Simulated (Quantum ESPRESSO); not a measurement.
# Changing pseudopotentials: SG15 norm-conserving against GBRV, 14 surfaces

How far does the work function move when only the pseudopotential set and its cutoffs are swapped on fixed atoms, and is the shift the same for all surfaces?

How it was computed: Quantum ESPRESSO 7.5 (pw.x, pp.x): slabs at the tabulated lattice constant, outer layers relaxed under PBE by the unnamed code (PAW) or by pw.x, 16 to 19 Å of vacuum, cold smearing of 0.02 Ry, SCF threshold 1e-7 Ry, k-spacings of 0.17 to 0.35 Å⁻¹ (2π included); slabs of magnetic metals were started with moments, and † marks those that keep one. The work function is the vacuum level of the electrostatic potential less the Fermi level. Covered slabs use open boundaries (ESM, bc1). The reference is PBE with GBRV ultrasoft files; atoms and mesh stay.

What came out:

```
                                                 surface  PBE, GBRV (eV)  PBE, SG15 norm-conserving (eV)  shift (eV)  cutoff (Ry), new and old  CPU time, new over old
                                       Ag(110), 7 layers            4.15                            4.13       −0.03                    60, 40                     2.3
                                      Zr(0001), 6 layers            4.17                            4.18        0.00                    60, 40                     1.4
                        Nb(100), 5 layers + Au on bridge            4.40                            4.38       −0.01                    60, 40                     3.0
                                      Hf(0001), 6 layers            4.42                            4.34       −0.07                    60, 40                     2.3
Li(100), 5 layers + B on hollow, sunk into the top layer            4.54                            4.53       −0.01                    60, 40                     0.9
                                       Rh(110), 7 layers            4.72                            4.71        0.00                    60, 40                     1.8
                        Mo(100), 5 layers + Br on hollow            4.73                            4.73       −0.01                    60, 40                     2.9
                                       Cu(111), 5 layers            4.78                            4.77       −0.01                    60, 40                     1.2
                                        W(110), 5 layers            4.83                            4.83       +0.01                    60, 40                     2.6
                     K(110), 5 layers + Si on longbridge            4.83                            4.82       −0.01                    60, 40                     2.1
                        Pb(100), 5 layers + Si on bridge            4.86                            4.85       −0.01                    60, 40                     2.8
                                     Ni(100), 7 layers †            4.90                            4.89       −0.02                    60, 40                     1.4
                         Nb(100), 5 layers + O on bridge            5.00                            5.00        0.00                    60, 40                     2.3
                                       Ir(110), 7 layers            5.00                            5.01       +0.01                    60, 40                     1.9
```

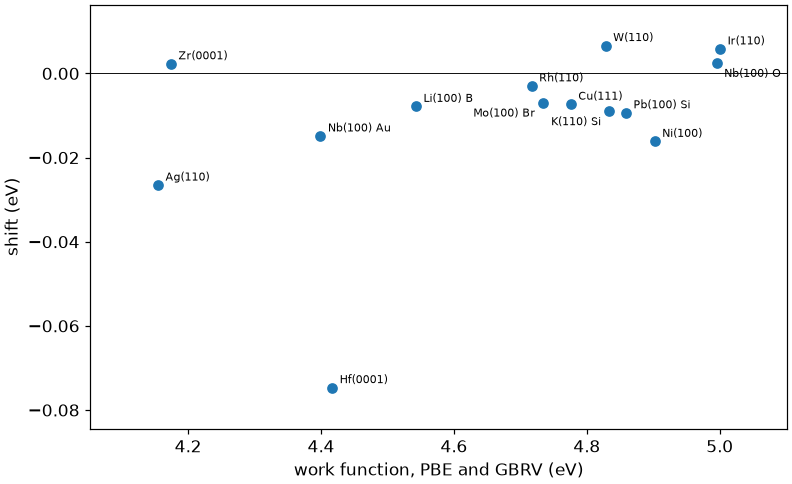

Shift of the work function against its PBE value.

What this shows: The shift runs from −0.07 eV (Hf(0001), 6 layers) to +0.01 eV (W(110), 5 layers), with a median of −0.01 eV. It is not rigid: the spread is 0.08 eV. 13 of 14 surfaces move by under 0.03 eV. The new level costs 2.2 times the reference's CPU time in the median.

Caveats: Rows were grouped by their PBE work function; over all 45 surfaces run at this level the shift spans −0.07 to +0.03 eV. Runs that ended in another magnetic state than the reference are left out. Levels carry 0.01 to 0.02 eV of SCF slack. CPU times come from shared hosts of several kinds and are rough.

Measured cost of this study's runs, whether or not they are used above, on shared hosts:

| program | run | level | formula | atoms | k-mesh | cutoff | hardware | runs | wall time |
| --- | --- | --- | --- | --- | --- | --- | --- | --- | --- |
| Quantum ESPRESSO's pw.x | SCF | PBE | Ag; Cu | 5 to 7 | 8×8×1 to 12×12×1 | 40 Ry to 60 Ry | 4 MPI ranks of Arm Neoverse N1 | 4 | 99 s to 8.7 min each |
| Quantum ESPRESSO's pp.x | post-processing | PBE | Ag; Cu | 5 to 7 | – | – | 4 MPI ranks of Arm Neoverse N1 | 4 | 0.77 to 1.1 s each |
| Quantum ESPRESSO's pw.x | SCF | PBE | Zr | 6 | 12×12×1 | 40 Ry to 60 Ry | 4 MPI ranks of Intel Xeon Platinum 8488C (Sapphire Rapids) | 2 | 55 to 79 s each |
| Quantum ESPRESSO's pp.x | post-processing | PBE | Zr | 6 | – | – | 4 MPI ranks of Intel Xeon Platinum 8488C (Sapphire Rapids) | 2 | 1.1 to 1.3 s each |
| Quantum ESPRESSO's pw.x | SCF | PBE | Nb5Au; Hf | 6 | 8×8×1 to 12×12×1 | 40 Ry to 60 Ry | 4 MPI ranks of Arm Neoverse V1 | 5 | 1.7 to 12 min each |
| Quantum ESPRESSO's pp.x | post-processing | PBE | Nb5Au; Hf; Ni | 6 to 7 | – | – | 4 MPI ranks of Arm Neoverse V1 | 5 | 0.73 to 1.2 s each |
| Quantum ESPRESSO's pw.x | SCF | PBE | Li5B | 6 | 8×8×1 | 40 Ry to 60 Ry | 2 MPI ranks of Arm Neoverse V2 | 3 | 93 s to 2.4 min each |
| Quantum ESPRESSO's pp.x | post-processing | PBE | Li5B | 6 | – | – | 2 MPI ranks of Arm Neoverse V2 | 1 | 0.88 s |
| Quantum ESPRESSO's pw.x | SCF | PBE | Rh; Ir | 7 | 8×10×1 | 40 Ry to 60 Ry | 8 MPI ranks of Arm Neoverse V2 | 4 | 59 s to 1.8 min each |
| Quantum ESPRESSO's pp.x | post-processing | PBE | Rh; Ir | 7 | – | – | 8 MPI ranks of Arm Neoverse V2 | 4 | 0.69 to 0.83 s each |
| Quantum ESPRESSO's pw.x | SCF | PBE | various | 5 to 6 | 8×8×1 to 10×10×1 | 40 Ry to 60 Ry | 4 MPI ranks of Arm Neoverse V2 | 11 | 64 s to 12 min each |
| Quantum ESPRESSO's pp.x | post-processing | PBE | various | 5 to 6 | – | – | 4 MPI ranks of Arm Neoverse V2 | 5 | 0.67 to 1 s each |
| Quantum ESPRESSO's pw.x | SCF | PBE | K5Si | 6 | 6×6×1 | 40 Ry to 60 Ry | 4 MPI ranks of AMD EPYC 9R14 (Zen 4) | 3 | 2.7 to 5.7 min each |
| Quantum ESPRESSO's pp.x | post-processing | PBE | K5Si | 6 | – | – | 4 MPI ranks of AMD EPYC 9R14 (Zen 4) | 1 | 2.1 s |
| Quantum ESPRESSO's pw.x | SCF | PBE, spin-polarised | Ni | 7 | 12×12×1 | 40 Ry to 60 Ry | 4 MPI ranks of Arm Neoverse V1 | 2 | 4.4 to 6 min each |

Each time is that of one step. Some steps read the files of earlier runs, which need not all be listed here.

[Logs are printed without paths, hosts, clocks, repeated set-up lines and the standing remarks that a program may print on its own settings, such as how far it seeks lower states.]
